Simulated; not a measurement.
# VGe2N4 monolayer in a perpendicular field

Aim: how the VGe2N4 monolayer screens a field along its normal, and what the field does to its bands. A positive field points along +c.

Program: an electronic-structure code. Level of theory: plane-wave DFT, PBE-D3(BJ), built-in PAW. Results are calculated unless marked as measured.

**1. Starting point**

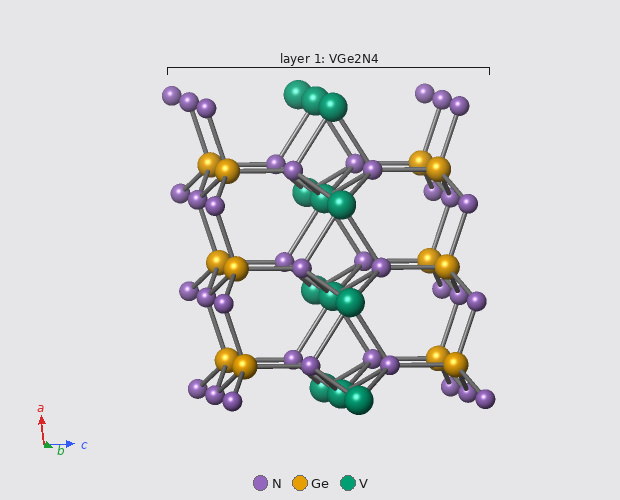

Start, viewed from the side, with the c axis across the page; nitrogen purple, germanium orange, vanadium teal. 3×2×1 cells are drawn. Bonds to atoms that aren't drawn are left out. Some periodic images of atoms are drawn too.

The cell holds 7 atoms: 4 N, 2 Ge and 1 V. Its edges and angles: a = 3.020 Å, b = 3.020 Å, c = 45.176 Å, α = 90.0°, β = 90.0°, γ = 120.0°. Vacuum lies along c.

Coordinates:

```xyz
7
Lattice="3.0200 0.0000 0.0000 -1.5100 2.6154 0.0000 0.0000 0.0000 45.1758" Properties=species:S:1:pos:R:3
N     0.0000    0.0000   19.0500
Ge    0.0000    1.7436   19.6378
N     0.0000    1.7436   21.4778
V     0.0000    0.0000   22.5879
N     0.0000    1.7436   23.6980
Ge    0.0000    1.7436   25.5380
N     0.0000    0.0000   26.1258
```

**2. Relaxing the slab**

The starting cell is a guess, so the in-plane lattice and the atoms are relaxed first, with the slab cut off from its images along the normal.

input.yaml

```yaml
crystal:
  lattice:
    - [3.02, 0.0, 0.0]
    - [-1.51, 2.6153967194, 0.0]
    - [0.0, 0.0, 45.1757585684]
  atoms:
    - { symbol: "N", position: [0.0, 0.0, 0.4216863336] }
    - { symbol: Ge, position: [0.3333333333, 0.6666666667, 0.4346969425] }
    - { symbol: "N", position: [0.3333333333, 0.6666666667, 0.4754267511] }
    - { symbol: V, position: [0.0, 0.0, 0.5], spin: 1.0 }
    - { symbol: "N", position: [0.3333333333, 0.6666666667, 0.5245732489] }
    - { symbol: Ge, position: [0.3333333333, 0.6666666667, 0.5653030575] }
    - { symbol: "N", position: [0.0, 0.0, 0.5783136664] }
  periodic: [true, true, false]
magnetization:
  spin_polarized: true
kpoints:
  mp_grid: { grid: [12, 12, 1] }
hamiltonian:
  xc: pbe
  dispersion: d3bj
scf:
  occupations: { method: fermi_dirac, width: 0.05 }
  convergence: { dr2_threshold: 1.0e-09 }
relax:
  f_tol: 0.004
  max_steps: 90
  cell: {}
output:
  write_potential: true
  write_density: true
  volumetric_format: npy
```

The run is started by

```sh
$ dft run input.yaml --threads 4 --pin off --max-ram 6144MiB --backend cpu --events-out ev --progress --plain --runs-dir out
```

Numbers of over 12 decimals in the logs are rounded to 6 here.

What it wrote:

```text
Warning: relax.cell: scf.convergence.dr2_threshold = 1e-9 eV is looser than the 2.40070075109e-10 eV advised for a relaxation that steers and ends on the stress (1e-10 eV for each atom of the cell: 7, times the square of relax.cell.stress_2d_tol = 0.05 N/m over 17.1 Å (the atoms' height at the walk's start and 5 Å past either face), 2.928e-2 GPa, over a crystal's default 0.05). What an SCF threshold leaves in a stress goes as its square root, and in the free energy as the threshold itself, and one threshold admits the most on a small cell: [figures from the program's tests cut] Set scf.convergence.dr2_threshold to 2.40070075109e-10 eV or tighter. [rest of the remark cut]
Engine: dft, aarch64-unknown-linux-gnu
Pseudopotentials: kind: paw
Pseudopotential: N, paw, valence charge 5, recommended cutoff 420 eV (normal), N.paw
Pseudopotential: Ge, paw, valence charge 14, recommended cutoff 420 eV (normal), Ge.paw
Pseudopotential: V, paw, valence charge 13, recommended cutoff 420 eV (normal), V.paw
Functional definition: PBE
  parameter kappa = 0.804
  parameter beta = 0.066725
  exchange = pbe_x(kappa = kappa, mu = beta*pi^2/3)
  correlation = pbe_c(beta = beta)
Crystal: 7 atoms, lattice volume = 356.821 Å³
Basis set: ecut = 420 eV, 6859 PW (Γ), exchange–correlation on 48×48×640 points (8 copies of the dense FFT grid, shifted against one another)
Bands: 38, of which v1, the nominal top of the filled ones, is band 31 counted from 1 (30 counted from 0)
Symmetry: 12 space group operations
Space group: P-6m2 (ITA 187), of the structure as read, at distance tolerance 7.1e-5 Å
Magnetic group: BNS 187.209 (UNI 1439), of the structure as read, at distance tolerance 7.1e-5 Å
k-points: 19 of 144 (time reversal used)
Non-local potential: N, projectors of the file, l = 0: 2, l = 1: 2, l = 2: 1
Non-local potential: Ge, projectors of the file, l = 0: 2, l = 1: 2, l = 2: 3, l = 3: 1
Non-local potential: V, projectors of the file, l = 0: 3, l = 1: 2, l = 2: 3, l = 3: 1
PAW form: soft (Blöchl's): semilocal exchange-correlation on the pseudo side does not see the compensation charge
PAW one-centre angular grid: N, 110 points (default); XC on 64 Gauss nodes
PAW one-centre angular grid: Ge, 590 points (default); XC on 64 Gauss nodes
PAW one-centre angular grid: V, 590 points (default); XC on 64 Gauss nodes
Initial density: superposition of atomic densities (neutral atoms: chi_scale 0, normalization atom)
Starting moments: Σ|m| = 1 μB on 1 of 7 sites
Initial wavefunctions: pseudopotential atomic-orbital guess
Functional: x = pbe(κ = 0.804, μ = 0.219515), c = pbe(β = 0.066725)
SCF iter   1: F=—  HF=-13049.983767 eV  |F-HF|=—  |Δ(HF+E_count)|=         —  Δρ=4.46e-2 (↑4.46e-2 ↓4.31e-2)  dr2=3.09e1  dr2_m=5.77e-2  M=0.857 μB ∫|m|=0.949 μB  β_m=0.30  ethr=3.10e-3  ⟨swp⟩=14.0  Hψ=9641  notcnv=0
Mixer restart at iter 1: flushing history
preconditioner: auto → LDOS  [metal: Δε(μ)=0.085 eV  Ē_g=16.930 eV  σ=0.050 eV  W_gap=0.36  n_scr=28 (ndim 8)  ℏωp=14.3 eV  f_vac=0.764  D(μ)=1.55/eV (n_scr^D=12)]
spin=Collinear: LDOS preconditioning applied to the charge; magnetization (m = ρ↑ − ρ↓) channel mixes plain (no charge-response kernel on spin).
SCF iter   2: F=—  HF=-13042.214795 eV  |F-HF|=—  |Δ(HF+E_count)|=    7.77e0  Δρ=1.63e-2 (↑1.61e-2 ↓1.63e-2)  dr2=3.92e0  dr2_m=2.24e-2  M=0.884 μB ∫|m|=1.007 μB  β_m=0.37  ethr=3.10e-3  ⟨swp⟩=4.5  Hψ=4146  notcnv=0  defer=57
preconditioner: auto → Resta (q_TF=auto, 2.033 Å⁻¹)  ε∞=1.7  [insulator: Δε(μ)=0.116 eV  Ē_g=17.329 eV  σ=0.050 eV  W_gap=0.51  n_scr=28 (ndim 8)  ℏωp=14.3 eV  f_vac=0.768  D(μ)=1.38/eV (n_scr^D=12)  ε∞_Penn≈1.7  vacuum switching on, ρ_ref=2.2e-2 e/Å³]
spin=Collinear: Resta preconditioning applied to the charge; magnetization (m = ρ↑ − ρ↓) channel mixes plain (no charge-response kernel on spin).
SCF iter   3: F=—  HF=-13041.152087 eV  |F-HF|=—  |Δ(HF+E_count)|=    1.06e0  Δρ=7.91e-3 (↑7.91e-3 ↓7.37e-3)  dr2=3.41e-1  dr2_m=1.25e-2  M=0.897 μB ∫|m|=1.058 μB  β_m=0.43  ethr=3.10e-3  ⟨swp⟩=3.0  Hψ=3249  notcnv=0  defer=57
SCF iter   4: F=—  HF=-13041.288673 eV  |F-HF|=—  |Δ(HF+E_count)|=   1.37e-1  Δρ=4.01e-3 (↑3.84e-3 ↓4.01e-3)  dr2=8.80e-2  dr2_m=4.86e-3  M=0.914 μB ∫|m|=1.079 μB  β_m=0.61  ethr=5.59e-4  ⟨swp⟩=3.3  Hψ=2998  notcnv=0  defer=57
SCF iter   5: F=—  HF=-13041.351551 eV  |F-HF|=—  |Δ(HF+E_count)|=         —  Δρ=1.63e-3 (↑1.63e-3 ↓1.36e-3)  dr2=3.15e-2  dr2_m=3.94e-3  M=0.975 μB ∫|m|=1.180 μB  β_m=0.61  ethr=1.44e-4  ⟨swp⟩=3.7  Hψ=3253  notcnv=0  defer=57
SCF iter   6: F=—  HF=-13041.356757 eV  |F-HF|=—  |Δ(HF+E_count)|=   5.21e-3  Δρ=1.31e-3 (↑1.31e-3 ↓1.21e-3)  dr2=5.35e-2  dr2_m=8.13e-4  M=0.972 μB ∫|m|=1.188 μB  β_m=0.46  ethr=5.16e-5  ⟨swp⟩=3.6  Hψ=3397  notcnv=0  defer=57
SCF iter   7: F=—  HF=-13041.348691 eV  |F-HF|=—  |Δ(HF+E_count)|=   8.07e-3  Δρ=5.68e-4 (↑5.68e-4 ↓4.22e-4)  dr2=2.44e-3  dr2_m=5.64e-4  M=0.977 μB ∫|m|=1.194 μB  β_m=0.73  ethr=5.16e-5  ⟨swp⟩=2.3  Hψ=2016  notcnv=0  defer=57
SCF iter   8: F=—  HF=-13041.348776 eV  |F-HF|=—  |Δ(HF+E_count)|=   8.48e-5  Δρ=1.74e-4 (↑1.59e-4 ↓1.74e-4)  dr2=4.10e-5  dr2_m=7.16e-5  M=0.982 μB ∫|m|=1.210 μB  β_m=0.68  ethr=4.00e-6  ⟨swp⟩=3.2  Hψ=2854  notcnv=0  defer=57
SCF iter   9: F=—  HF=-13041.348689 eV  |F-HF|=—  |Δ(HF+E_count)|=   8.72e-5  Δρ=7.09e-5 (↑4.34e-5 ↓7.09e-5)  dr2=1.56e-5  dr2_m=7.71e-6  M=0.983 μB ∫|m|=1.214 μB  β_m=0.84  ethr=6.73e-8  ⟨swp⟩=3.7  Hψ=3518  notcnv=0  defer=57
SCF iter  10: F=—  HF=-13041.348691 eV  |F-HF|=—  |Δ(HF+E_count)|=   2.05e-6  Δρ=1.59e-5 (↑1.59e-5 ↓1.19e-5)  dr2=3.24e-6  dr2_m=6.38e-8  M=0.984 μB ∫|m|=1.217 μB  β_m=0.75  ethr=2.55e-8  ⟨swp⟩=3.5  Hψ=3353  notcnv=0  defer=57
SCF iter  11: F=—  HF=-13041.348690 eV  |F-HF|=—  |Δ(HF+E_count)|=   6.38e-7  Δρ=6.02e-6 (↑6.02e-6 ↓3.87e-6)  dr2=3.63e-7  dr2_m=2.57e-8  M=0.984 μB ∫|m|=1.217 μB  β_m=0.69  ethr=5.31e-9  ⟨swp⟩=2.8  Hψ=2805  notcnv=0  defer=57
SCF iter  12: F=—  HF=-13041.348690 eV  |F-HF|=—  |Δ(HF+E_count)|=   2.92e-8  Δρ=2.94e-6 (↑2.94e-6 ↓2.25e-6)  dr2=6.05e-8  dr2_m=6.62e-9  M=0.984 μB ∫|m|=1.217 μB  β_m=0.72  ethr=5.95e-10  ⟨swp⟩=3.8  Hψ=3569  notcnv=0  defer=57
SCF iter  13: F=—  HF=-13041.348690 eV  |F-HF|=—  |Δ(HF+E_count)|=   1.73e-9  Δρ=6.85e-7 (↑5.78e-7 ↓6.85e-7)  dr2=2.82e-9  dr2_m=7.45e-10  M=0.984 μB ∫|m|=1.217 μB  β_m=0.74  ethr=9.93e-11  ⟨swp⟩=3.1  Hψ=2926  notcnv=0  defer=57
SCF iter  14: F=—  HF=-13041.348690 eV  |F-HF|=—  |Δ(HF+E_count)|=  5.33e-10  Δρ=3.07e-7 (↑3.07e-7 ↓1.97e-7)  dr2=8.80e-10  dr2_m=5.45e-11  M=0.984 μB ∫|m|=1.217 μB  β_m=0.70  ethr=4.62e-12  ⟨swp⟩=3.3  Hψ=2983  notcnv=0  defer=57
[...]
relax step   7: F+E_penalty+E_count = -13041.45160781 eV  Δ(F+E_penalty+E_count) = +4.981e-3 eV  max|allowed force component| = 8.708e-4 eV/Å  Δτ_max = 0.0000 Å  P = -0.119 N/m  Ω = 348.555 Å³  fix = [c, alpha, beta]  reactions: c -0.000 N/m  stress off target by 1.19e-1 N/m on what of the cell is left free  SCF on the basis re-selected at this cell (its energy is not comparable with the rows above)  (8 SCF iters)
[...]
relax step   8: F+E_penalty+E_count = -13041.45172180 eV  Δ(F+E_penalty+E_count) = -1.140e-4 eV  max|allowed force component| = 1.050e-3 eV/Å  Δτ_max = 0.0005 Å  P = -0.006 N/m  Ω = 348.408 Å³  energy of the carried Pulay correction = +1.016e-4 eV  fix = [c, alpha, beta]  reactions: c -0.000 N/m  (8 SCF iters, accepted)
iter 1 solved again at ethr=8.09e-8 eV; its pass at ethr=3.10e-3 eV (dr2=4.93e-5 eV) is discarded
SCF iter   1: F=—  HF=-13041.451604 eV  |F-HF|=—  |Δ(HF+E_count)|=         —  Δρ=5.52e-7 (↑5.52e-7 ↓5.11e-7)  dr2=1.79e-9  dr2_m=6.20e-11  M=0.967 μB ∫|m|=1.191 μB  β_m=0.65  ethr=8.09e-8  ⟨swp⟩=7.0  Hψ=16607  notcnv=0
eigensolver tolerance schedule: the retry pair's looser diagonalisation over-reported the residual by 27543.41 of it (diagonalisation noise at 2.55 of the residual, at the tolerance the schedule requests for it); recorded, not acted on — ethr = c·dr2/N_el stays at c = 1.0e-1
preconditioner: auto → Resta (q_TF=auto, 2.041 Å⁻¹)  ε∞=1.7  [insulator: Δε(μ)=0.196 eV  Ē_g=17.151 eV  σ=0.050 eV  W_gap=0.63  n_scr=28 (ndim 8)  ℏωp=14.5 eV  f_vac=0.768  D(μ)=0.56/eV (n_scr^D=6)  ε∞_Penn≈1.7  vacuum switching on, ρ_ref=2.1e-2 e/Å³]
spin=Collinear: Resta preconditioning applied to the charge; magnetization (m = ρ↑ − ρ↓) channel mixes plain (no charge-response kernel on spin).
SCF iter   2: F=—  HF=-13041.451665 eV  |F-HF|=—  |Δ(HF+E_count)|=   6.10e-5  Δρ=5.34e-7 (↑5.34e-7 ↓4.91e-7)  dr2=3.37e-9  dr2_m=2.84e-11  M=0.967 μB ∫|m|=1.191 μB  β_m=0.30  ethr=2.94e-12  ⟨swp⟩=6.2  Hψ=6174  notcnv=0
SCF iter   3: F=—  HF=-13041.451665 eV  |F-HF|=—  |Δ(HF+E_count)|=   1.85e-9  Δρ=2.93e-7 (↑2.93e-7 ↓2.63e-7)  dr2=4.00e-10  dr2_m=1.07e-11  M=0.967 μB ∫|m|=1.191 μB  β_m=0.65  ethr=2.94e-12  ⟨swp⟩=2.2  Hψ=2464  notcnv=0
SCF iter   4: F=—  HF=-13041.451665 eV  |F-HF|=—  |Δ(HF+E_count)|=  3.66e-10  Δρ=1.44e-7 (↑1.41e-7 ↓1.44e-7)  dr2=5.45e-10  dr2_m=1.27e-12  M=0.967 μB ∫|m|=1.191 μB  β_m=0.56  ethr=1.00e-12  ⟨swp⟩=3.2  Hψ=3138  notcnv=0
SCF iter   5: F=—  HF=-13041.451665 eV  |F-HF|=—  |Δ(HF+E_count)|=  5.13e-10  Δρ=8.78e-8 (↑8.78e-8 ↓7.69e-8)  dr2=5.62e-11  dr2_m=7.48e-13  M=0.967 μB ∫|m|=1.191 μB  β_m=0.64  ethr=1.00e-12  ⟨swp⟩=3.6  Hψ=2981  notcnv=0
SCF iter   6: F=-13041.451665 eV  HF=-13041.451665 eV  |F-HF|=1.13e-10  |Δ(HF+E_count)|=  6.18e-11  Δρ=1.18e-7 (↑1.18e-7 ↓1.01e-7)  dr2=3.06e-10  dr2_m=6.87e-13  M=0.967 μB ∫|m|=1.191 μB  ethr=1.00e-12  ⟨swp⟩=12.9  Hψ=10372  notcnv=0
SCF 9 converged in 6 iterations: F = -13041.451665 eV  dr2 = 3.06e-10
relax step   9: F+E_penalty+E_count = -13041.45166491 eV  Δ(F+E_penalty+E_count) = +5.689e-5 eV  max|allowed force component| = 1.044e-3 eV/Å  Δτ_max = 0.0000 Å  P = -0.007 N/m  Ω = 348.408 Å³  fix = [c, alpha, beta]  reactions: c -0.000 N/m  stress off target by 7.10e-3 N/m on what of the cell is left free  SCF on the basis re-selected at this cell (its energy is not comparable with the rows above)  (6 SCF iters)
basis re-selected at this cell: Δ(F+E_penalty+E_count) = +5.689e-5 eV, ΔP = -0.001 N/m vs the last step (what re-selecting the basis moved, of the pressure what is left beyond the Pulay correction that the steps carried, after the strain that the cell walked since its last selection, with what the two solves' SCF thresholds leave and, on support functions, any second-order correction that the steps lacked; it is no m [...]
WARN: The output density's exchange-correlation potential varies sharply where the density is thin. Do not read a vacuum level from v_tot or v_xc, or from such a field of the output density. On a cell that repeats whose density bears no net charge and no dipole along the vacuum's axis use v_es (v_loc + v_h of the components); under efield.dipole_correction with no amplitude use v_es + v_field, which holds any externa [...]
SCF converged after 6 iterations
Magnetization: 0.9666 μB (30.9833 up, 30.0167 down)
Absolute magnetization: 1.1907 μB (∫|ρ↑−ρ↓|, with the PAW one-centre terms)
Spin contamination: 0.0156 ħ² per cell (⟨S²⟩ above its minimum at these occupations)
Per-site moments (μB) at R_I (Å): [(0.00301767, 0.759584), (0.00289304, 0.759584), (-0.048081, 0.774463), (0.756669, 0.850475), (-0.048081, 0.774463), (0.00289304, 0.759584), (0.00301767, 0.759584)]
Free energy (F): -13041.451665 eV
Harris-Foulkes:  -13041.451665 eV  (|F-HF|=1.13e-10)
Internal energy: -13041.446000 eV  (E = F + TS)
E sigma→0 (E₀):  -13041.448832 eV
Entropy (-TS):   -0.005665 eV (-0.809 meV/atom)
Fermi energy:    -5.837238 eV
--- Per-component energies (eV) ---
  E_band       = -1455.847121
  E_kinetic    = 1081.924986
  E_local      = -368587.894105  (includes V_loc(G=0)·N_el)
  E_nonlocal   = 981.488110
  E_hartree    = 183289.306136
  E_xc         = -521.788890
  E_vxc        = -600.330638  (∫ρ·V_xc dr)
  E_paw        = -5667.356153  (= ΣΔE_a)
  E_vpaw       = -909.646567  (= ΣTr[D̂ρ^β])
  E_aug_tail   = 0.001033  (compensation charges beyond the density's cutoff)
  E_ewald      = 176384.510991
  E_disp       = -1.638108  (pairwise vdW)
  E_smearing   = -0.005665  (= −TS)
  E_closure    = -0.000000  (closes the sum)
  Σ components = -13041.451665   (vs F -13041.451665, Δ=0.00e0)
--- Forces (eV/Å), atoms counted from 1 ---
  atom   1  N     -0.00000000    -0.00000000     0.00078160
  atom   2  Ge     0.00000000     0.00000000    -0.00104368
  atom   3  N      0.00000000    -0.00000000     0.00015055
  atom   4  V     -0.00000000    -0.00000000    -0.00000000
  atom   5  N     -0.00000000    -0.00000000    -0.00015055
  atom   6  Ge     0.00000000     0.00000000     0.00104368
  atom   7  N     -0.00000000    -0.00000000    -0.00078160
  max |Σ_I F_I| component: 6.29e-16 eV/Å
--- 2D stress c σ (N/m, compression-positive) ---
       -0.007105       0.000000       0.000000
        0.000000      -0.007105      -0.000000
        0.000000      -0.000000      -0.000000
  P = ½ c Tr σ = -0.0071 N/m
--- Band table (eV; the first three rows and the last of 38) ---
  k-point 0 ↑: bands = [... 27 lower, -7.7914, -7.7914, -7.2042, -5.8834, -3.5531, -3.5531, -3.5119, -3.3447, ... 3 higher]
  k-point 1 ↑: bands = [... 27 lower, -7.9769, -7.9003, -7.0634, -5.8729, -3.7647, -3.7638, -3.4259, -3.4259, ... 3 higher]
  k-point 2 ↑: bands = [... 27 lower, -8.2807, -8.1755, -7.1019, -6.1161, -3.9633, -3.8787, -3.6498, -3.1165, ... 3 higher]
  k-point 18 ↓: bands = [... 27 lower, -9.1194, -7.9404, -7.4335, -5.5278, -4.1610, -3.1096, -2.6963, -2.6390, ... 3 higher]
  the weakly bound empty levels are not read free of the cell's end (no_gap_told)
--- Relaxed structure (7 steps of the walk, 6 accepted, 2 SCFs on fresh bases) ---
  F+E_penalty+E_count = -13041.45166491 eV   max|allowed force component| = 1.044e-3 eV/Å   (the final SCF, on the basis selected at the relaxed cell)
  cell:  # Å, volume = 348.4078 Å³
    - [2.984186, 0, 0]
    - [-1.492093, 2.584381, 0]
    - [0, 0, 45.1757585684]
  atoms:
    - { symbol: N, position: [1.1320578549471036e-17, -5.135725556199064e-17, 0.418987] }
    - { symbol: Ge, position: [0.333333, 0.666667, 0.433373] }
    - { symbol: N, position: [0.333333, 0.666667, 0.474933] }
    - { symbol: V, position: [1.0573552618554993e-17, -5.135725556199064e-17, 0.500000] }
    - { symbol: N, position: [0.333333, 0.666667, 0.525067] }
    - { symbol: Ge, position: [0.333333, 0.666667, 0.566627] }
    - { symbol: N, position: [9.826526687638938e-18, -5.135725556199064e-17, 0.581013] }
```

Elapsed: 2.7 min, on 4 threads of Arm Neoverse V1, shared host; peak memory 0.96 GiB; 11 min of CPU time.

Relaxation path:

```
step  energy less that of the first step (eV)  largest force component (eV/Å)  volume (Å³)
   1                                   0.0000                          0.5269       356.82
   2                                  -0.0957                          0.6595       347.11
   3                                  -0.1057                          0.2698       348.49
   4                                  -0.1078                          0.0113       348.60
   5                                  -0.1079                          0.0133       348.56
   6                                  -0.1079                          0.0004       348.55
  7*                                  -0.1029                          0.0009       348.55
   8                                  -0.1030                          0.0010       348.41
  9*                                  -0.1030                          0.0010       348.41
```

Relaxation steps marked * repeat the geometry before them on a plane-wave basis chosen anew for their cell, so energy and pressure can jump there. Relaxation step 5 was tried and not accepted.

The run keeps the 12 symmetry operations that it works with, so distortions that break them were not tested.

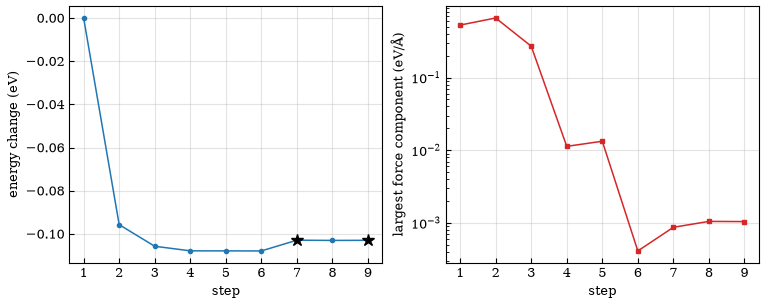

Energy and largest force along the relaxation. Stars mark steps on a basis chosen anew.

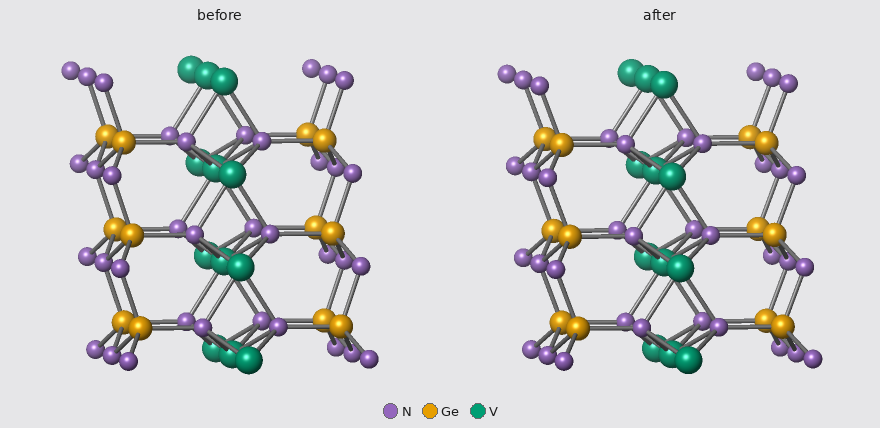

The structure before and after the relaxation, drawn at the same scale. Bonds to atoms that aren't drawn are left out.

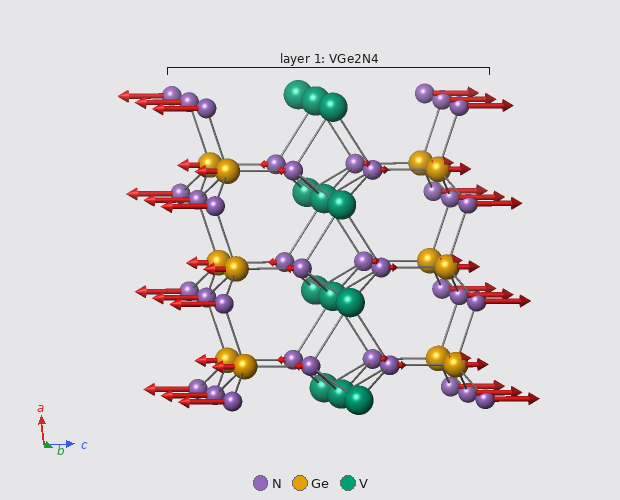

Displacements in the relaxation, exaggerated, measured against the changing cell; the longest in the cell stands for 0.12 Å. Bonds to atoms that aren't drawn are left out. 3×2×1 cells are drawn. Some periodic images of atoms are drawn too.

```
cell as run  before  after  change
      a (Å)   3.020  2.984  -1.2 %
      b (Å)   3.020  2.984  -1.2 %
```

The atoms that moved most (Å, along periodic axes as changes of fractional coordinates times the final cell, across vacuum about the mean position):

```
atom     dx     dy      dz  length
  N7  0.000  0.000   0.122   0.122
  N1  0.000  0.000  -0.122   0.122
 Ge6  0.000  0.000   0.060   0.060
 Ge2  0.000  0.000  -0.060   0.060
  N5  0.000  0.000   0.022   0.022
  N3  0.000  0.000  -0.022   0.022
```

The relaxed structure:

```cif
data_structure
_symmetry_space_group_name_H-M 'P 1'
_symmetry_Int_Tables_number 1
_cell_length_a 2.9842
_cell_length_b 2.9842
_cell_length_c 45.1758
_cell_angle_alpha 90.000
_cell_angle_beta 90.000
_cell_angle_gamma 120.000
_cell_volume 348.41
loop_
_atom_site_label
_atom_site_type_symbol
_atom_site_fract_x
_atom_site_fract_y
_atom_site_fract_z
_atom_site_occupancy
N1 N 0.00000 0.00000 0.41899 1
Ge2 Ge 0.33333 0.66667 0.43337 1
N3 N 0.33333 0.66667 0.47493 1
V4 V 0.00000 0.00000 0.50000 1
N5 N 0.33333 0.66667 0.52507 1
Ge6 Ge 0.33333 0.66667 0.56663 1
N7 N 0.00000 0.00000 0.58101 1
```

Numbers from this step:

| Quantity | Value |
| --- | --- |
| energy at zero smearing | -13041.4488 eV |
| total moment | 0.9666 μB |
| site moments | 0.003018, 0.002893, -0.04808, 0.7567, -0.04808, 0.002893, 0.003018 μB |

[end of part 1 of 4]

[Logs are printed without paths, hosts, clocks, repeated set-up lines and the standing remarks that a program may print on its own settings, such as how far it seeks lower states.]

[Hosts, paths, dates, database ids (printed as entryN), source tags and the programs' standing remarks are cut or masked in the printed files.]

[Maps of the electrostatic potential energy from the program leave out the sawtooth potential of an applied field or a dipole correction, so their vacuum need not be flat; planar profiles and work functions include it.]
